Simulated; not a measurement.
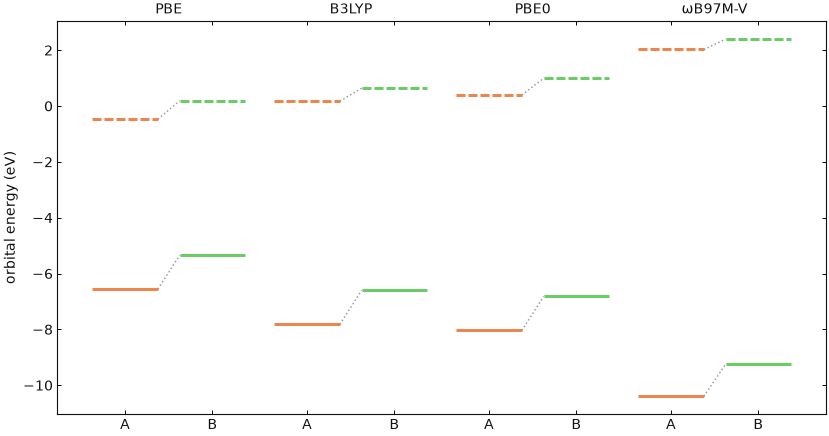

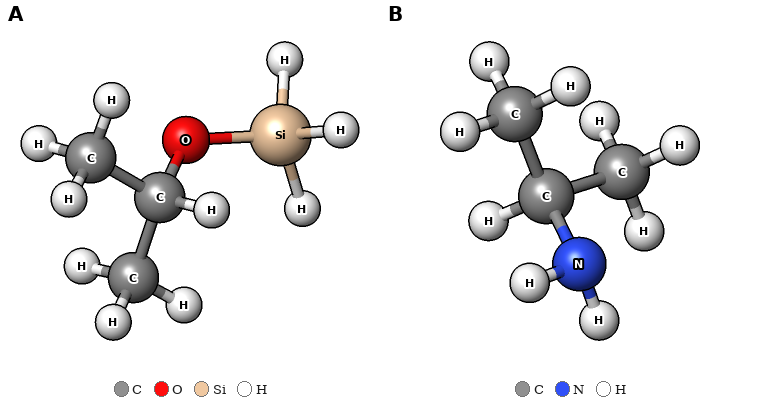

One change: A, C₃H₁₀OSi (SMILES CC(C)O[SiH3]), becomes B, C₃H₉N (SMILES CC(C)N). SiH₃O (bound through O) on C is replaced by NH₂. HOMO (solid) and LUMO (dashed) computed in def2-TZVPP at PBE0-D4/def2-TZVP geometries, both minima by their frequencies, gas phase. Empty levels above zero depend strongly on the basis.

### What does the change do to HOMO and LUMO?

PBE: the HOMO rises by 1.21 eV, the LUMO rises by 0.66 eV, and the separation goes from 6.08 to 5.53 eV. B3LYP: the HOMO rises by 1.22 eV, the LUMO rises by 0.47 eV, and the separation goes from 7.99 to 7.24 eV. PBE0: the HOMO rises by 1.22 eV, the LUMO rises by 0.60 eV, and the separation goes from 8.43 to 7.82 eV. ωB97M-V: the HOMO rises by 1.15 eV, the LUMO rises by 0.37 eV, and the separation goes from 12.42 to 11.65 eV.

### Do the functionals agree on the effect?

They agree on the direction for both levels; the HOMO shift lies between 1.15 and 1.22 eV and the LUMO shift between 0.37 and 0.66 eV, while the separations themselves differ by up to 6.3 eV between functionals.

Caveats: one conformer of each flexible molecule.
